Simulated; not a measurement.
## Cl on Pd(111): change of the work function

Wanted: Δφ(θ) for Cl/Pd(111), starting from the fcc site.

Method: plane-wave DFT, PBE, built-in PAW.

## (1) Starting point

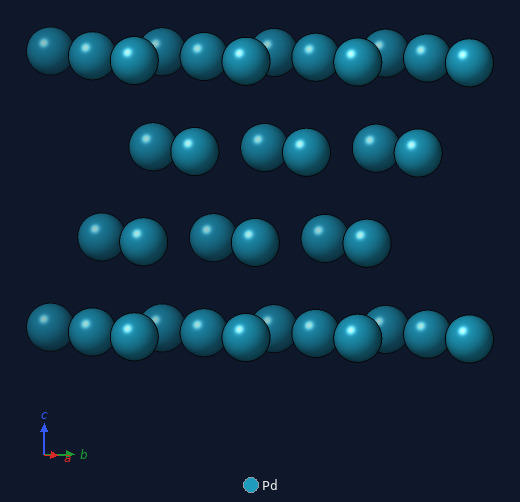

The starting structure, seen from the side, with the c axis up (palladium blue). 2×3×1 cells are drawn. Some periodic images of atoms are drawn too.

The cell holds 4 atoms: 4 Pd. Its edges and angles: a = 2.751 Å, b = 2.751 Å, c = 24.738 Å, α = 90.0°, β = 90.0°, γ = 60.0°. Vacuum lies along c.

## (2) The clean slab

The bare slab comes first, as the zero from which every change is counted. The two lowest layers are held at bulk places and the upper ones relax. The dipole correction removes the false field that a one-sided slab makes across the periodic vacuum, so each face gets a flat vacuum level of its own.

Input file input.yaml:

```yaml
crystal:
  lattice:
    - [2.7506453788, 0.0, 0.0]
    - [1.3753226894, 2.3821287749, 0.0]
    - [0.0, 0.0, 24.7376776414]
  atoms:
    - { symbol: Pd, position: [0.0, 0.0, 0.3638174986] }
    - { symbol: Pd, position: [0.3333333333, 0.3333333333, 0.4546058329] }
    - { symbol: Pd, position: [0.6666666667, 0.6666666667, 0.5453941671] }
    - { symbol: Pd, position: [0.0, 0.0, 0.6361825014] }
kpoints:
  mp_grid: { grid: [12, 12, 1] }
hamiltonian:
  xc: pbe
scf:
  occupations: { method: fermi_dirac, width: 0.1 }
  convergence: { dr2_threshold: 1.0e-08 }
efield:
  axis: 3
  dipole_correction: true
  ramp_position: 0.97
  ramp_width: 0.06
relax:
  f_tol: 0.02
  max_steps: 60
  constraints: [{ sites: [0, 1] }]
output:
  write_potential: true
  write_density: true
  volumetric_format: npy
```

The run is started by

```
$ dft run input.yaml --threads 4 --pin off --max-ram 6144MiB --backend cpu --events-out ev --progress --plain --runs-dir out
```

Numbers of over 12 decimals in the logs are rounded to 6 here.

The program printed:

```text
Engine: dft, aarch64-unknown-linux-gnu
Pseudopotentials: kind: paw
Pseudopotential: Pd, paw, valence charge 18, recommended cutoff 420 eV (normal), Pd.paw
Functional definition: PBE
  parameter kappa = 0.804
  parameter beta = 0.066725
  exchange = pbe_x(kappa = kappa, mu = beta*pi^2/3)
  correlation = pbe_c(beta = beta)
Crystal: 4 atoms, lattice volume = 162.091 Å³
Basis set: ecut = 420 eV, 3173 PW (Γ), exchange–correlation on 40×40×360 points (8 copies of the dense FFT grid, shifted against one another)
Bands: 44, of which v1, the nominal top of the filled ones, is band 36 counted from 1 (35 counted from 0)
Symmetry: 6 space group operations
k-points: 19 of 144 (time reversal used)
Non-local potential: Pd, projectors of the file, l = 0: 2, l = 1: 2, l = 2: 2, l = 3: 1
PAW form: soft (Blöchl's): semilocal exchange-correlation on the pseudo side does not see the compensation charge
PAW one-centre angular grid: Pd, 590 points (default); XC on 64 Gauss nodes
Initial density: superposition of atomic densities (neutral atoms: chi_scale 0, normalization atom), corrected by the library's trained network
Initial wavefunctions: pseudopotential atomic-orbital guess
Functional: x = pbe(κ = 0.804, μ = 0.219515), c = pbe(β = 0.066725)
SCF iter   1: F=—  HF=-27890.455168 eV  |F-HF|=—  |Δ(HF+E_count)|=         —  Δρ=1.07e-2  dr2=1.28e0  ethr=1.77e-3  p=0.000 e·Å  D=6.33e-14 V/Å  ΔV_dip=-0.00 eV  dr2_dipole=3.98e-8  V_vac-E_F(+/−)=4.91/4.91 eV  ⟨swp⟩=8.8  Hψ=3801  notcnv=0  defer=5
efield: sawtooth ramp at fractional position 0.9700 (set: `efield.ramp_position`, or a place that a band, a saddle search or an elastic batch's reference lends), width 0.0600; the density the first Hamiltonian is built on has a dipole p = 0.000 e·Å; the dipole correction subtracts the counter field D = 6.33e-14 V/Å, which shifts the + side's vacuum level by -0.00 eV against the − side's; the planar-averaged density in the ramp window peaks in size at 1.0e-5 e/Å³
preconditioner: auto → LDOS  [metal: Δε(μ)=0.013 eV  Ē_g=7.392 eV  σ=0.100 eV  W_gap=0.03  n_scr=18 (ndim 8)  ℏωp=18.4 eV  f_vac=0.591  D(μ)=8.60/eV (n_scr^D=102)  β→1.0]
SCF iter   2: F=—  HF=-27890.433595 eV  |F-HF|=—  |Δ(HF+E_count)|=   2.16e-2  Δρ=7.31e-3  dr2=1.75e-1  ethr=1.77e-3  p=0.000 e·Å  D=1.46e-6 V/Å  ΔV_dip=-0.00 eV  dr2_dipole=8.38e-8  V_vac-E_F(+/−)=5.24/5.24 eV  ⟨swp⟩=2.3  Hψ=1056  notcnv=0  defer=19
SCF iter   3: F=—  HF=-27890.425870 eV  |F-HF|=—  |Δ(HF+E_count)|=   7.72e-3  Δρ=2.98e-3  dr2=1.13e-1  ethr=2.44e-4  p=-0.000 e·Å  D=-3.11e-6 V/Å  ΔV_dip=0.00 eV  dr2_dipole=6.94e-8  V_vac-E_F(+/−)=5.17/5.17 eV  ⟨swp⟩=2.2  Hψ=1106  notcnv=0  defer=23
SCF iter   4: F=—  HF=-27890.422740 eV  |F-HF|=—  |Δ(HF+E_count)|=   3.13e-3  Δρ=6.69e-4  dr2=1.33e-3  ethr=1.57e-4  p=-0.000 e·Å  D=-9.09e-6 V/Å  ΔV_dip=0.00 eV  dr2_dipole=1.18e-8  V_vac-E_F(+/−)=5.25/5.25 eV  ⟨swp⟩=1.6  Hψ=832  notcnv=0  defer=23
SCF iter   5: F=—  HF=-27890.423181 eV  |F-HF|=—  |Δ(HF+E_count)|=   4.40e-4  Δρ=1.74e-4  dr2=5.12e-5  ethr=1.85e-6  p=-0.000 e·Å  D=-1.19e-6 V/Å  ΔV_dip=0.00 eV  dr2_dipole=2.19e-10  V_vac-E_F(+/−)=5.25/5.25 eV  ⟨swp⟩=2.1  Hψ=1258  notcnv=0  defer=23
SCF iter   6: F=—  HF=-27890.423228 eV  |F-HF|=—  |Δ(HF+E_count)|=   4.68e-5  Δρ=4.92e-5  dr2=8.06e-6  ethr=7.11e-8  p=-0.000 e·Å  D=-9.58e-7 V/Å  ΔV_dip=0.00 eV  dr2_dipole=4.40e-11  V_vac-E_F(+/−)=5.24/5.24 eV  ⟨swp⟩=2.4  Hψ=1396  notcnv=0  defer=23
SCF iter   7: F=—  HF=-27890.423234 eV  |F-HF|=—  |Δ(HF+E_count)|=   6.22e-6  Δρ=1.81e-5  dr2=4.03e-7  ethr=1.12e-8  p=-0.000 e·Å  D=-6.40e-7 V/Å  ΔV_dip=0.00 eV  dr2_dipole=5.42e-12  V_vac-E_F(+/−)=5.24/5.24 eV  ⟨swp⟩=3.2  Hψ=1490  notcnv=0  defer=20
SCF iter   8: F=—  HF=-27890.423235 eV  |F-HF|=—  |Δ(HF+E_count)|=   1.67e-6  Δρ=6.07e-6  dr2=5.45e-8  ethr=5.59e-10  p=-0.000 e·Å  D=-2.91e-7 V/Å  ΔV_dip=0.00 eV  dr2_dipole=1.87e-13  V_vac-E_F(+/−)=5.24/5.24 eV  ⟨swp⟩=2.6  Hψ=1481  notcnv=0  defer=20
SCF iter   9: F=-27890.423236 eV  HF=-27890.423236 eV  |F-HF|=1.11e-8  |Δ(HF+E_count)|=   2.60e-7  Δρ=1.39e-6  dr2=5.22e-9  ethr=1.39e-11  p=-0.000 e·Å  D=-1.16e-7 V/Å  ΔV_dip=0.00 eV  dr2_dipole=3.34e-13  V_vac-E_F(+/−)=5.24/5.24 eV  ⟨swp⟩=9.9  Hψ=5842  notcnv=0
SCF 1 converged in 9 iterations: F = -27890.423236 eV  dr2 = 5.22e-9
  greatest PAW one-centre occupation: 0.999 electrons in one spin orbital (limit 2), on the Pd atom at site 3 (counted from 0), in its partial waves of l = 0
relax step   1: F+E_penalty+E_count = -27890.42323570 eV  Δ(F+E_penalty+E_count) = +0.000e0 eV  max|allowed force component| = 3.166e-1 eV/Å  Δτ_max = 0.0000 Å  (9 SCF iters, accepted)
Initial density: handed on by an earlier stage of this run
Initial wavefunctions: those handed on with the density
iter 1 solved again at ethr=2.12e-4 eV; its pass at ethr=3.10e-3 eV (dr2=1.53e-1 eV) is discarded
SCF iter   1: F=—  HF=-27890.473022 eV  |F-HF|=—  |Δ(HF+E_count)|=         —  Δρ=1.03e-2  dr2=1.69e-1  ethr=2.12e-4  p=-0.000 e·Å  D=-1.13e-6 V/Å  ΔV_dip=0.00 eV  dr2_dipole=2.24e-3  V_vac-E_F(+/−)=5.27/5.27 eV  ⟨swp⟩=1.9  Hψ=3276  notcnv=0  defer=23
efield: sawtooth ramp at fractional position 0.9700 (set: `efield.ramp_position`, or a place that a band, a saddle search or an elastic batch's reference lends), width 0.0600; the density the first Hamiltonian is built on has a dipole p = -0.000 e·Å; the dipole correction subtracts the counter field D = -1.13e-6 V/Å, which shifts the + side's vacuum level by +0.00 eV against the − side's; the planar-averaged density in the ramp window peaks in size at 5.9e-6 e/Å³
preconditioner: auto → LDOS  [metal: Δε(μ)=0.027 eV  Ē_g=7.480 eV  σ=0.100 eV  W_gap=0.07  n_scr=18 (ndim 8)  ℏωp=18.4 eV  f_vac=0.586  D(μ)=8.63/eV (n_scr^D=102)  β→1.0]
SCF iter   2: F=—  HF=-27890.485262 eV  |F-HF|=—  |Δ(HF+E_count)|=   1.22e-2  Δρ=8.04e-3  dr2=2.31e-1  ethr=2.12e-4  p=0.009 e·Å  D=1.02e-2 V/Å  ΔV_dip=-0.25 eV  dr2_dipole=2.06e-2  V_vac-E_F(+/−)=5.00/5.25 eV  ⟨swp⟩=3.1  Hψ=1628  notcnv=0  defer=23
SCF iter   3: F=—  HF=-27890.436933 eV  |F-HF|=—  |Δ(HF+E_count)|=   4.83e-2  Δρ=1.43e-3  dr2=7.38e-3  ethr=2.12e-4  p=-0.000 e·Å  D=-2.15e-5 V/Å  ΔV_dip=0.00 eV  dr2_dipole=1.42e-3  V_vac-E_F(+/−)=5.26/5.25 eV  ⟨swp⟩=2.2  Hψ=1432  notcnv=0  defer=23
SCF iter   4: F=—  HF=-27890.436372 eV  |F-HF|=—  |Δ(HF+E_count)|=   5.61e-4  Δρ=7.26e-4  dr2=1.35e-3  ethr=1.03e-5  p=-0.000 e·Å  D=-2.56e-4 V/Å  ΔV_dip=0.01 eV  dr2_dipole=1.69e-4  V_vac-E_F(+/−)=5.26/5.25 eV  ⟨swp⟩=2.6  Hψ=1517  notcnv=0  defer=23
[...]
SCF iter   9: F=—  HF=-27890.436094 eV  |F-HF|=—  |Δ(HF+E_count)|=   2.66e-6  Δρ=6.84e-6  dr2=2.04e-7  ethr=3.68e-9  p=-0.001 e·Å  D=-1.18e-3 V/Å  ΔV_dip=0.03 eV  dr2_dipole=1.76e-9  V_vac-E_F(+/−)=5.28/5.25 eV  ⟨swp⟩=1.6  Hψ=936  notcnv=0  defer=23
SCF iter  10: F=—  HF=-27890.436094 eV  |F-HF|=—  |Δ(HF+E_count)|=   1.41e-7  Δρ=2.35e-6  dr2=2.46e-8  ethr=2.84e-10  p=-0.001 e·Å  D=-1.18e-3 V/Å  ΔV_dip=0.03 eV  dr2_dipole=5.37e-10  V_vac-E_F(+/−)=5.28/5.25 eV  ⟨swp⟩=1.9  Hψ=1002  notcnv=0  defer=23
SCF iter  11: F=-27890.436094 eV  HF=-27890.436094 eV  |F-HF|=3.74e-9  |Δ(HF+E_count)|=   2.10e-8  Δρ=9.18e-7  dr2=4.35e-9  ethr=1.39e-11  p=-0.001 e·Å  D=-1.17e-3 V/Å  ΔV_dip=0.03 eV  dr2_dipole=3.31e-12  V_vac-E_F(+/−)=5.28/5.25 eV  ⟨swp⟩=9.2  Hψ=5443  notcnv=0
SCF 2 converged in 11 iterations: F = -27890.436094 eV  dr2 = 4.35e-9
  greatest PAW one-centre occupation: 0.999 electrons in one spin orbital (limit 2), on the Pd atom at site 0 (counted from 0), in its partial waves of l = 0
relax step   2: F+E_penalty+E_count = -27890.43609399 eV  Δ(F+E_penalty+E_count) = -1.286e-2 eV  max|allowed force component| = 1.195e-1 eV/Å  Δτ_max = 0.1491 Å  (11 SCF iters, accepted)
SCF iter   1: F=—  HF=-27890.441869 eV  |F-HF|=—  |Δ(HF+E_count)|=         —  Δρ=3.46e-3  dr2=5.32e-2  ethr=1.86e-4  p=-0.001 e·Å  D=-1.17e-3 V/Å  ΔV_dip=0.03 eV  dr2_dipole=1.25e-2  V_vac-E_F(+/−)=5.27/5.24 eV  ⟨swp⟩=3.7  Hψ=1882  notcnv=0  defer=23
efield: sawtooth ramp at fractional position 0.9700 (set: `efield.ramp_position`, or a place that a band, a saddle search or an elastic batch's reference lends), width 0.0600; the density the first Hamiltonian is built on has a dipole p = -0.001 e·Å; the dipole correction subtracts the counter field D = -1.17e-3 V/Å, which shifts the + side's vacuum level by +0.03 eV against the − side's; the planar-averaged density in the ramp window peaks in size at 4.1e-6 e/Å³
preconditioner: auto → LDOS  [metal: Δε(μ)=0.005 eV  Ē_g=7.445 eV  σ=0.100 eV  W_gap=0.01  n_scr=18 (ndim 8)  ℏωp=18.4 eV  f_vac=0.586  D(μ)=8.75/eV (n_scr^D=102)  β→1.0]
SCF iter   2: F=—  HF=-27890.442579 eV  |F-HF|=—  |Δ(HF+E_count)|=   7.10e-4  Δρ=2.46e-3  dr2=2.49e-2  ethr=7.39e-5  p=-0.004 e·Å  D=-4.16e-3 V/Å  ΔV_dip=0.10 eV  dr2_dipole=3.71e-3  V_vac-E_F(+/−)=5.35/5.25 eV  ⟨swp⟩=2.0  Hψ=1476  notcnv=0  defer=23
SCF iter   3: F=—  HF=-27890.438253 eV  |F-HF|=—  |Δ(HF+E_count)|=   4.33e-3  Δρ=5.40e-4  dr2=2.62e-3  ethr=3.45e-5  p=-0.001 e·Å  D=-7.90e-4 V/Å  ΔV_dip=0.02 eV  dr2_dipole=6.99e-4  V_vac-E_F(+/−)=5.27/5.25 eV  ⟨swp⟩=2.0  Hψ=1237  notcnv=0  defer=23
SCF iter   4: F=—  HF=-27890.438155 eV  |F-HF|=—  |Δ(HF+E_count)|=   9.79e-5  Δρ=2.67e-4  dr2=2.39e-4  ethr=3.65e-6  p=-0.001 e·Å  D=-8.37e-4 V/Å  ΔV_dip=0.02 eV  dr2_dipole=2.30e-5  V_vac-E_F(+/−)=5.27/5.25 eV  ⟨swp⟩=2.1  Hψ=1201  notcnv=0  defer=23
SCF iter   5: F=—  HF=-27890.438115 eV  |F-HF|=—  |Δ(HF+E_count)|=   3.95e-5  Δρ=6.91e-5  dr2=2.80e-5  ethr=3.32e-7  p=-0.001 e·Å  D=-7.61e-4 V/Å  ΔV_dip=0.02 eV  dr2_dipole=4.25e-6  V_vac-E_F(+/−)=5.27/5.25 eV  ⟨swp⟩=2.0  Hψ=1164  notcnv=0  defer=23
SCF iter   6: F=—  HF=-27890.438110 eV  |F-HF|=—  |Δ(HF+E_count)|=   5.40e-6  Δρ=3.89e-5  dr2=5.55e-6  ethr=3.89e-8  p=-0.001 e·Å  D=-7.43e-4 V/Å  ΔV_dip=0.02 eV  dr2_dipole=8.72e-8  V_vac-E_F(+/−)=5.27/5.25 eV  ⟨swp⟩=2.1  Hψ=1071  notcnv=0  defer=23
SCF iter   7: F=—  HF=-27890.438111 eV  |F-HF|=—  |Δ(HF+E_count)|=   7.73e-7  Δρ=2.04e-5  dr2=2.13e-6  ethr=7.71e-9  p=-0.001 e·Å  D=-7.64e-4 V/Å  ΔV_dip=0.02 eV  dr2_dipole=4.51e-11  V_vac-E_F(+/−)=5.27/5.25 eV  ⟨swp⟩=1.5  Hψ=905  notcnv=0  defer=23
SCF iter   8: F=—  HF=-27890.438111 eV  |F-HF|=—  |Δ(HF+E_count)|=   1.24e-7  Δρ=8.84e-6  dr2=3.85e-7  ethr=2.96e-9  p=-0.001 e·Å  D=-7.82e-4 V/Å  ΔV_dip=0.02 eV  dr2_dipole=1.60e-10  V_vac-E_F(+/−)=5.27/5.25 eV  ⟨swp⟩=1.6  Hψ=876  notcnv=0  defer=23
SCF iter   9: F=—  HF=-27890.438111 eV  |F-HF|=—  |Δ(HF+E_count)|=   1.19e-7  Δρ=2.87e-6  dr2=3.19e-8  ethr=5.34e-10  p=-0.001 e·Å  D=-7.82e-4 V/Å  ΔV_dip=0.02 eV  dr2_dipole=8.38e-11  V_vac-E_F(+/−)=5.27/5.25 eV  ⟨swp⟩=1.4  Hψ=891  notcnv=0  defer=23
SCF iter  10: F=-27890.438111 eV  HF=-27890.438111 eV  |F-HF|=9.16e-9  |Δ(HF+E_count)|=   6.29e-8  Δρ=1.13e-6  dr2=4.89e-9  ethr=1.39e-11  p=-0.001 e·Å  D=-7.77e-4 V/Å  ΔV_dip=0.02 eV  dr2_dipole=2.98e-11  V_vac-E_F(+/−)=5.27/5.25 eV  ⟨swp⟩=9.2  Hψ=5458  notcnv=0
SCF 3 converged in 10 iterations: F = -27890.438111 eV  dr2 = 4.89e-9
relax step   3: F+E_penalty+E_count = -27890.43811104 eV  Δ(F+E_penalty+E_count) = -2.017e-3 eV  max|allowed force component| = 1.002e-2 eV/Å  Δτ_max = 0.0431 Å  (10 SCF iters, accepted)
NSCF: frozen V_eff on 19 k-points
the band table was solved once a step of the walk had ended and its energy, with any forces and stress, was formed, with the checks that follow a solve (4649 applications of the Hamiltonian). They found nothing against the state; the energy, forces and stress were not computed again (output.eigenvalues in the input reference)
WARN: The input density's exchange-correlation potential varies sharply where the density is thin. Do not read a vacuum level from v_tot or v_xc, or from such a field of the output density. On a cell that repeats whose density bears no net charge and no dipole along the vacuum's axis use v_es (v_loc + v_h of the components); under efield.dipole_correction with no amplitude use v_es + v_field, which holds any external [...]
SCF converged after 10 iterations
Free energy (F): -27890.438111 eV
Harris-Foulkes:  -27890.438111 eV  (|F-HF|=9.16e-9)
Internal energy: -27890.160758 eV  (E = F + TS)
E sigma→0 (E₀):  -27890.299434 eV
Entropy (-TS):   -0.277353 eV (-69.338 meV/atom)
Fermi energy:    3.865219 eV
Dipole field:    D = -0.000785 V/Å  (p = -0.000703 e·Å, saw-weighted, corrected)
Work function:   Φ+ = 5.2682 eV   Φ− = 5.2488 eV
Levels:          The Fermi level and band energies are counted from a zero that moves with the ramp; work functions are not
--- Per-component energies (eV) ---
  E_band       = -1676.700702
  E_kinetic    = 2053.458325
  E_local      = -127765.330083  (includes V_loc(G=0)·N_el)
  E_nonlocal   = 869.748792
  E_hartree    = 62664.015493
  E_xc         = -672.789627
  E_vxc        = -843.766960  (∫ρ·V_xc dr)
  E_paw        = -15001.631603  (= ΣΔE_a)
  E_vpaw       = -1318.850886  (= ΣTr[D̂ρ^β])
  E_aug_tail   = 0.000881  (compensation charges beyond the density's cutoff)
  E_efield     = 0.000000  (sawtooth field / dipole correction)
  E_vefield    = 0.002178  (∫n·V_field dr)
  E_ewald      = 49962.367064
  E_smearing   = -0.277353  (= −TS)
  E_closure    = 0.000000  (closes the sum)
  Σ components = -27890.438111   (vs F -27890.438111, Δ=0.00e0)
--- Forces (eV/Å), atoms counted from 1 ---
  atom   1  Pd     0.00000000    -0.00000000    -0.31322261
  atom   2  Pd     0.00000000    -0.00000000     0.30972249
  atom   3  Pd     0.00000000     0.00000000    -0.00649871
  atom   4  Pd    -0.00000000     0.00000000     0.01001647
  max |Σ_I F_I| component: 1.76e-5 eV/Å
--- Band table (eV; the first three rows and the last of 19) ---
  k-point 0: bands = [... 32 lower, 2.6989, 2.9476, 2.9476, 3.4679, 3.4679, 3.7710, 3.7710, 4.2819, ... 4 higher]
  k-point 1: bands = [... 32 lower, 2.6192, 2.9508, 2.9602, 3.1225, 3.4642, 3.5262, 3.7785, 4.8762, ... 4 higher]
  k-point 2: bands = [... 32 lower, 2.5130, 2.5291, 2.9094, 2.9320, 3.4494, 3.7948, 4.0102, 5.8227, ... 4 higher]
  k-point 18: bands = [... 32 lower, 3.3435, 3.5770, 3.6104, 3.6222, 10.1875, 10.3728, 10.3815, 11.0947, ... 4 higher]
--- Relaxed structure (3 steps of the walk, 3 accepted, 0 SCFs on fresh bases) ---
  F+E_penalty+E_count = -27890.43811104 eV   max|allowed force component| = 1.002e-2 eV/Å
  atoms:
    - { symbol: Pd, position: [0.0, 0.0, 0.3638174986] }
    - { symbol: Pd, position: [0.333333, 0.333333, 0.454606] }
    - { symbol: Pd, position: [0.666667, 0.666667, 0.547339] }
    - { symbol: Pd, position: [0, 0, 0.640465] }
```

Wall time 8.5 s (4 threads of Arm Neoverse V2, shared host); peak memory 0.49 GiB; 33 s of CPU time.

The steps of the relaxation:

```tsv
step	energy less that of the first step (eV)	largest force component (eV/Å)
1	0.0000	0.3166
2	-0.0129	0.1195
3	-0.0149	0.0100
```

Forces are held to the 6 operations that the run works with; a distortion that breaks them can't arise in this run.

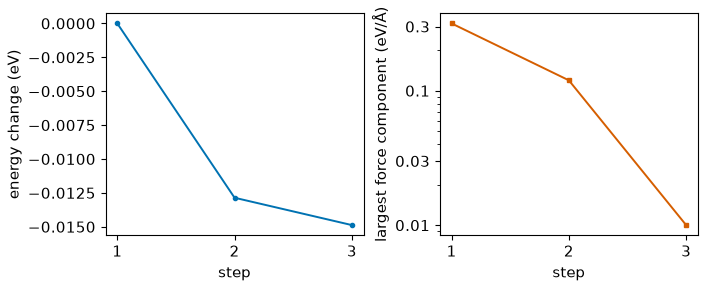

Energy and largest force along the relaxation.

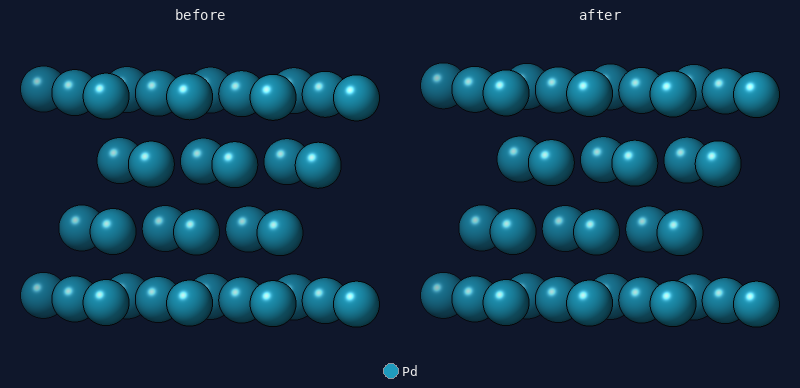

The structure before and after the relaxation, drawn at the same scale.

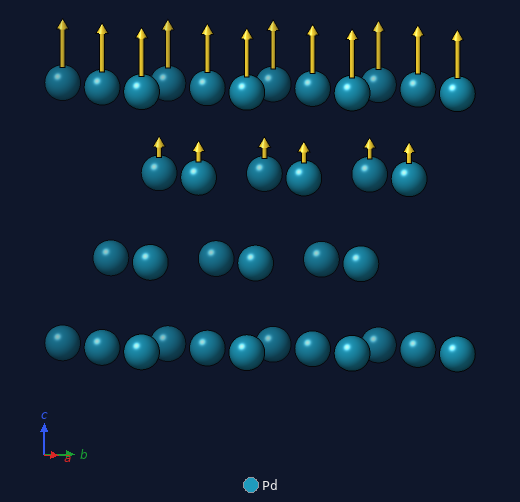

Displacements in the relaxation, exaggerated; the longest in the cell stands for 0.11 Å. 2×3×1 cells are drawn. Some periodic images of atoms are drawn too.

The atoms that moved most (Å):

```tsv
atom	dx	dy	dz	length
Pd4	0.000	0.000	0.106	0.106
Pd3	0.000	0.000	0.048	0.048
```

Final coordinates:

```xyz
4
Lattice="2.7506 0.0000 0.0000 1.3753 2.3821 0.0000 0.0000 0.0000 24.7377" Properties=species:S:1:pos:R:3
Pd    0.0000    0.0000    9.0000
Pd    1.3753    0.7940   11.2459
Pd    2.7506    1.5881   13.5399
Pd    0.0000    0.0000   15.8436
```

Numbers from this step:

```
energy at zero smearing   : -27890.2994 eV
work function, upper face : 5.268 eV
dipole along the normal   : -7.03e-4 e·Å
```

Running mean over 2.246 Å of the planar mean; the ramp of the sawtooth is left out. Electron's electrostatic potential energy less the Fermi level against z:

```tsv
z (Å)	electron's electrostatic potential energy less the Fermi level (eV)
4	5.25
5	5.25
6	5.19
7	4.40
8	-3.11
9	-8.25
10	-8.48
11	-8.56
12	-8.24
13	-8.35
14	-8.28
15	-7.94
16	-8.01
17	-1.45
18	4.73
19	5.23
20	5.27
21	5.27
```

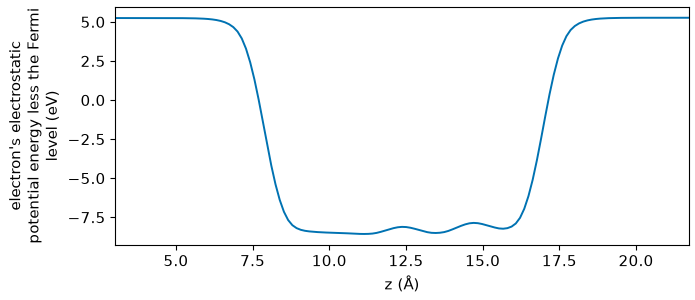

Electron's electrostatic potential energy less the Fermi level against z.

The relaxation took 3 steps and lowered the energy by 0.015 eV; the largest force on the free atoms ends at 0.010 eV/Å.

The work function of the upper face is 5.27 eV.

(Part 1 of 3 ends here.)

[Logs are printed without paths, hosts, clocks, repeated set-up lines and the standing remarks that a program may print on its own settings, such as how far it seeks lower states.]

[Hosts, paths, dates, database ids (printed as entryN), source tags and the programs' standing remarks are cut or masked in the printed files.]

[Maps of the electrostatic potential energy from the program leave out the sawtooth potential of an applied field or a dipole correction, so their vacuum need not be flat; planar profiles and work functions include it.]
